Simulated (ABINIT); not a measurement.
Elastic calculation, with input and output: SrTiO$_{3}$ (part 1 of 2)

SrTiO$_{3}$ (5 atoms in the cell), computed with Kohn-Sham DFT of a periodic cell, PBE, PseudoDojo NC SR PBE v0.4.1 standard (ABINIT 10.8.3).

The structure was built on a prototype by a generator; it need not be a known phase. The run did not end well.

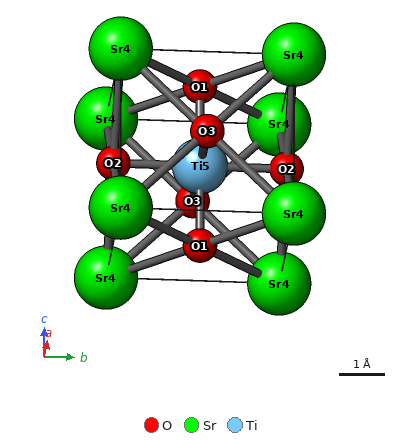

*The structure (ball-and-stick view of the cell of the calculation, seen at an oblique angle; atoms are numbered from 1 in the order of the input).*

**Input file**
```
# Datasets
ndtset 3

# Pseudopotentials
pp_dirpath "./"
pseudos "O.upf, Sr.upf, Ti.upf"

# Structure
acell 3*1.0
rprim
     7.4330507606     0.0000000000     0.0000000000
     0.0000000000     7.4330507606     0.0000000000
     0.0000000000     0.0000000000     7.4330507606
ntypat 3
znucl 8 38 22
natom 5
typat 1 1 1 2 3
chkprim 0
chksymtnons 0
tolsym 1.0e-6
xred
            1/2            1/2            0.0
            1/2            0.0            1/2
            0.0            1/2            1/2
            0.0            0.0            0.0
            1/2            1/2            1/2

# Plane-wave basis
ecut 42.0

# k points
ngkpt 8 8 8
nshiftk 1
shiftk 0.5 0.5 0.5

# Exchange and correlation
ixc 11

# Bands and occupations
nband 20
occopt 1

# SCF cycle
nstep 80
diemac 6.0

# Output
prteig 0
prtebands 0
prtwf 0
prtden 0
prtpot 0

# Dataset 1: ground state
kptopt1 1
tolvrs1 1.0e-15
prtwf1 1

# Dataset 2: derivatives of the wave functions by k
iscf2 -3
rfelfd2 2
rfdir2 1 1 1
getwfk2 1
kptopt2 2
nqpt2 1
qpt2 0.0 0.0 0.0
tolwfr2 1.0e-18
prtwf2 1

# Dataset 3: response at q = 0 to electric field, atomic displacements, strain
rfelfd3 3
rfphon3 1
rfstrs3 3
rfatpol3 1 5
rfdir3 1 1 1
getwfk3 1
getddk3 2
kptopt3 2
nqpt3 1
qpt3 0.0 0.0 0.0
tolvrs3 1.0e-8
```

Run on 1 thread of AMD EPYC (Zen 3), 192 GiB of memory available, shared host.

Launched with:
```bash
abinit run.abi > log 2>&1
```

**What the program printed**
```
.Version 10.8.3 of ABINIT
 DATASET    1 : space group Pm -3 m (#221); Bravais cP (primitive cubic)
================================================================================
 Values of the parameters that define the memory need for DATASET  1.
     intxc =       0    ionmov =       0      iscf =       7    lmnmax =       6
     lnmax =       6     mgfft =      45  mpssoang =       3    mqgrid =    3001
     natom =       5  nloc_mem =       1    nspden =       1   nspinor =       1
    nsppol =       1      nsym =      48    n1xccc =    2501    ntypat =       3
    occopt =       1   xclevel =       2
       mpw =        5361          nfft =       91125          nkpt =          20
================================================================================
================================================================================

 DATASET    2 : space group Pm -3 m (#221); Bravais cP (primitive cubic)
================================================================================
 Values of the parameters that define the memory need for DATASET  2 (RF).
     intxc =       0      iscf =      -3    lmnmax =       6     lnmax =       6
     mgfft =      45  mpssoang =       3    mqgrid =    3001     natom =       5
  nloc_mem =       1    nspden =       1   nspinor =       1    nsppol =       1
      nsym =      48    n1xccc =    2501    ntypat =       3    occopt =       1
   xclevel =       2
      nfft =       91125          nkpt =         256
================================================================================
================================================================================

 DATASET    3 : space group Pm -3 m (#221); Bravais cP (primitive cubic)
================================================================================
 Values of the parameters that define the memory need for DATASET  3 (RF).
     intxc =       0      iscf =       7    lmnmax =       6     lnmax =       6
     mgfft =      45  mpssoang =       3    mqgrid =    3001     natom =       5
  nloc_mem =       1    nspden =       1   nspinor =       1    nsppol =       1
      nsym =      48    n1xccc =    2501    ntypat =       3    occopt =       1
   xclevel =       2
      nfft =       91125          nkpt =         256
================================================================================
================================================================================

--------------------------------------------------------------------------------
------------- Echo of variables that govern the present computation ------------
--------------------------------------------------------------------------------
 -outvars: echo values of preprocessed input variables --------
            acell      1.0000000000E+00  1.0000000000E+00  1.0000000000E+00 Bohr
              amu      1.59994000E+01  8.76200000E+01  4.78800000E+01
          chkprim           0
      chksymtnons           0
           diemac      6.00000000E+00
             ecut      4.20000000E+01 Hartree
           getddk1          0
           getddk2          0
           getddk3          2
           getwfk1          0
           getwfk2          1
           getwfk3          1
             iscf1          7
             iscf2         -3
             iscf3          7
              ixc          11
           jdtset        1    2    3
                       outvar_i_n : Printing only first  50 k-points.
           kptopt1          1
           kptopt2          2
           kptopt3          2
         kptrlatt        8    0    0      0    8    0      0    0    8
          kptrlen      5.94644061E+01
            natom           5
            nband1         20
            nband2         20
            nband3         20
           ndtset           3
            ngfft          45      45      45
             nkpt1         20
             nkpt2        256
             nkpt3        256
             nqpt1          0
             nqpt2          1
             nqpt3          1
            nstep          80
             nsym          48
           ntypat           3
        optdriver1          0
        optdriver2          1
        optdriver3          1
           prtden           0
        prtebands           0
           prteig           0
            prtwf1          1
            prtwf2          1
            prtwf3          0
           rfelfd1          0
           rfelfd2          2
           rfelfd3          3
           rfphon1          0
           rfphon2          0
           rfphon3          1
           rfstrs1          0
           rfstrs2          0
           rfstrs3          3
            rprim      7.4330507606E+00  0.0000000000E+00  0.0000000000E+00
                       0.0000000000E+00  7.4330507606E+00  0.0000000000E+00
                       0.0000000000E+00  0.0000000000E+00  7.4330507606E+00
           shiftk      5.00000000E-01  5.00000000E-01  5.00000000E-01
          spgroup         221
           tolsym      1.00000000E-06
           tolvrs1     1.00000000E-15
           tolvrs2     0.00000000E+00
           tolvrs3     1.00000000E-08
           tolwfr1     0.00000000E+00
           tolwfr2     1.00000000E-18
           tolwfr3     0.00000000E+00
            typat      1  1  1  2  3
                       outvars : Printing only first  50 k-points.
           xangst      1.9667005337E+00  1.9667005337E+00  0.0000000000E+00
                       1.9667005337E+00  0.0000000000E+00  1.9667005337E+00
                       0.0000000000E+00  1.9667005337E+00  1.9667005337E+00
                       0.0000000000E+00  0.0000000000E+00  0.0000000000E+00
                       1.9667005337E+00  1.9667005337E+00  1.9667005337E+00
            xcart      3.7165253803E+00  3.7165253803E+00  0.0000000000E+00
                       3.7165253803E+00  0.0000000000E+00  3.7165253803E+00
                       0.0000000000E+00  3.7165253803E+00  3.7165253803E+00
                       0.0000000000E+00  0.0000000000E+00  0.0000000000E+00
                       3.7165253803E+00  3.7165253803E+00  3.7165253803E+00
             xred      5.0000000000E-01  5.0000000000E-01  0.0000000000E+00
                       5.0000000000E-01  0.0000000000E+00  5.0000000000E-01
                       0.0000000000E+00  5.0000000000E-01  5.0000000000E-01
                       0.0000000000E+00  0.0000000000E+00  0.0000000000E+00
                       5.0000000000E-01  5.0000000000E-01  5.0000000000E-01
            znucl        8.00000   38.00000   22.00000

================================================================================

 chkinp: Checking input parameters for consistency, jdtset=   1.

 chkinp: Checking input parameters for consistency, jdtset=   2.

 chkinp: Checking input parameters for consistency, jdtset=   3.

================================================================================
== DATASET  1 ==================================================================

--- !DatasetInfo
iteration_state: {dtset: 1, }
dimensions: {natom: 5, nkpt: 20, mband: 20, nsppol: 1, nspinor: 1, nspden: 1, mpw: 5361, }
cutoff_energies: {ecut:  42.0, pawecutdg:  -1.0, }
electrons: {nelect:   4.00000000E+01, charge:   0.00000000E+00, occopt:   1.00000000E+00, tsmear:   1.00000000E-02, }
meta: {optdriver: 0, ionmov: 0, optcell: 0, iscf: 7, paral_kgb: 0, }
...

 Exchange-correlation functional for the present dataset will be:
  GGA: Perdew-Burke-Ernzerhof functional - ixc=11
  J.P.Perdew, K.Burke, M.Ernzerhof, PRL 77, 3865 (1996)

 Real(R)+Recip(G) space primitive vectors, cartesian coordinates (Bohr,Bohr^-1):
 R(1)=  7.4330508  0.0000000  0.0000000  G(1)=  0.1345343  0.0000000  0.0000000
 R(2)=  0.0000000  7.4330508  0.0000000  G(2)=  0.0000000  0.1345343  0.0000000
 R(3)=  0.0000000  0.0000000  7.4330508  G(3)=  0.0000000  0.0000000  0.1345343
 Unit cell volume ucvol=  4.1067787E+02 bohr^3
 Angles (23,13,12)=  9.00000000E+01  9.00000000E+01  9.00000000E+01 degrees

 getcut: wavevector=  0.0000  0.0000  0.0000  ngfft=  45  45  45
         ecut(hartree)=     42.000   => boxcut(ratio)=   2.02906

--- Pseudopotential description ------------------------------------------------
- pspini: atom type   1  psp file is ./O.upf
   8.00000   6.00000  171031                  znucl, zion, pspdat
12 -101130 2 -1 936                           pspcod,pspxc,lmax,lloc,mmax
     nproj     2     2     1

- pspini: atom type   2  psp file is ./Sr.upf
  38.00000  10.00000  171031                  znucl, zion, pspdat
12 -101130 2 -1 1834                          pspcod,pspxc,lmax,lloc,mmax
     nproj     2     2     2

- pspini: atom type   3  psp file is ./Ti.upf
  22.00000  12.00000  171031                  znucl, zion, pspdat
12 -101130 2 -1 1586                          pspcod,pspxc,lmax,lloc,mmax
     nproj     2     2     2

   1.84439438E+03                                ecore*ucvol(ha*bohr**3)
--------------------------------------------------------------------------------

================================================================================

--- !BeginCycle
iteration_state: {dtset: 1, }
solver: {iscf: 7, nstep: 80, nline: 4, wfoptalg: 0, }
tolerances: {tolvrs: 1.00E-15, }
...

     iter   Etot(hartree)      deltaE(h)  residm     vres2
 ETOT  1  -142.97520838380    -1.430E+02 3.196E-01 1.571E+03
 ETOT  2  -139.05973142806     3.915E+00 6.138E-02 1.696E+04
 ETOT  3  -143.46706595083    -4.407E+00 4.834E-02 2.559E+02
 ETOT  4  -143.49732470162    -3.026E-02 7.513E-02 1.745E+02
 ETOT  5  -143.53411159768    -3.679E-02 6.046E-03 3.971E+01
 ETOT  6  -143.53837657610    -4.265E-03 3.687E-03 1.279E+01
 ETOT  7  -143.54142449647    -3.048E-03 2.768E-04 8.490E-01
 ETOT  8  -143.54170783592    -2.833E-04 2.523E-04 3.102E-01
 ETOT  9  -143.54177255190    -6.472E-05 3.970E-05 3.681E-02
 ETOT 10  -143.54178035602    -7.804E-06 3.602E-05 7.343E-03
 ETOT 11  -143.54178243905    -2.083E-06 4.732E-06 5.016E-04
 ETOT 12  -143.54178286003    -4.210E-07 4.511E-06 3.833E-04
 ETOT 13  -143.54178307032    -2.103E-07 5.577E-07 5.139E-05
 ETOT 14  -143.54178313131    -6.099E-08 5.344E-07 6.157E-06
 ETOT 15  -143.54178314752    -1.621E-08 6.822E-08 3.100E-06
 ETOT 16  -143.54178315334    -5.820E-09 6.629E-08 1.748E-07
 ETOT 17  -143.54178315530    -1.956E-09 8.564E-09 2.396E-08
 ETOT 18  -143.54178315595    -6.570E-10 8.117E-09 4.900E-08
 ETOT 19  -143.54178315621    -2.575E-10 1.068E-09 8.694E-10
 ETOT 20  -143.54178315629    -7.816E-11 9.938E-10 8.417E-09
 ETOT 21  -143.54178315631    -2.461E-11 1.359E-10 3.200E-10
 ETOT 22  -143.54178315633    -1.504E-11 1.231E-10 7.700E-11
 ETOT 23  -143.54178315633     1.080E-12 1.735E-11 3.872E-11
 ETOT 24  -143.54178315633     1.023E-12 1.528E-11 7.864E-12
 ETOT 25  -143.54178315633     2.757E-12 2.205E-12 7.511E-12
 ETOT 26  -143.54178315634    -1.012E-11 1.907E-12 3.646E-12
 ETOT 27  -143.54178315633     5.741E-12 2.829E-13 1.115E-12
 ETOT 28  -143.54178315632     4.974E-12 2.390E-13 5.634E-14
 ETOT 29  -143.54178315633    -7.844E-12 3.641E-14 7.549E-14
 ETOT 30  -143.54178315634    -3.013E-12 2.996E-14 2.746E-14
 ETOT 31  -143.54178315634    -3.695E-12 4.677E-15 2.144E-14
 ETOT 32  -143.54178315633     1.197E-11 3.754E-15 4.207E-15
 ETOT 33  -143.54178315632     2.387E-12 6.207E-16 4.751E-15
 ETOT 34  -143.54178315634    -1.086E-11 4.729E-16 7.392E-16

 At SCF step   34       vres2   =  7.39E-16 < tolvrs=  1.00E-15 =>converged.

 Cartesian components of stress tensor (hartree/bohr^3)
  sigma(1 1)=  1.34428309E-06  sigma(3 2)=  0.00000000E+00
  sigma(2 2)=  1.34428309E-06  sigma(3 1)=  0.00000000E+00
  sigma(3 3)=  1.34428309E-06  sigma(2 1)=  0.00000000E+00
```

Run time: the PBE elastic-constant run behind this (5 atoms in its input) was stopped at its time limit after 2.2 h of wall time on one thread of AMD EPYC 7R43 (Zen 3). The machine was shared, so the time is rough.
